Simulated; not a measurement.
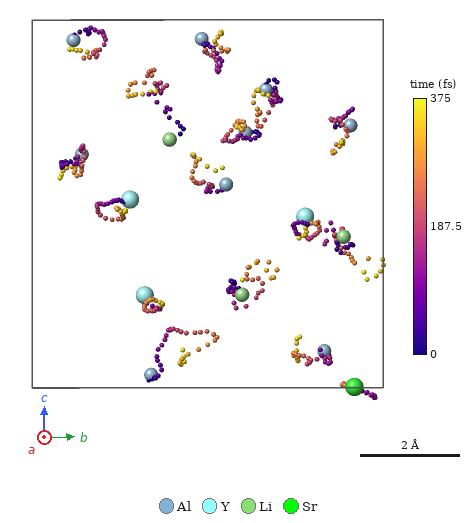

Molecular dynamics of an amorphous cell of composition SrLi3Y3Al9 (16 atoms in the cell), 375 fs long. Dots mark each atom's position at evenly spaced times, coloured by time; spheres stand at the starting positions. Seen along the a axis in the simulation cell.

Method: DFT PBE, scalar-relativistic, plane waves, PAW. Run with plane-wave cutoff 420 eV; k-point mesh 1 × 1 × 1; Fermi-Dirac smearing 0.127 eV; volume 1.05 times that of the reference cell; set temperature 1470 K; time step 1.5 fs.

### Describe the motion.

Root-mean-square distances from the starting positions over the second half, with the common drift of all atoms taken out: Li 1.24 Å, Al 0.77 Å, Sr 0.67 Å, Y 0.49 Å. Against the typical shortest distance between atoms in the first frame, about 2.5 Å these are large excursions, but over 375 fs one can't yet tell strong vibration from the start of diffusion.

Limits of the set-up: the k-point mesh may be coarse for a cell with partly filled bands; the periodic images lie only 7.2 Å apart, so the values are limited by the cell's size.

The run took 5.1 min on 2 threads of Arm Neoverse V1 (shared host), peak memory 0.47 GiB.
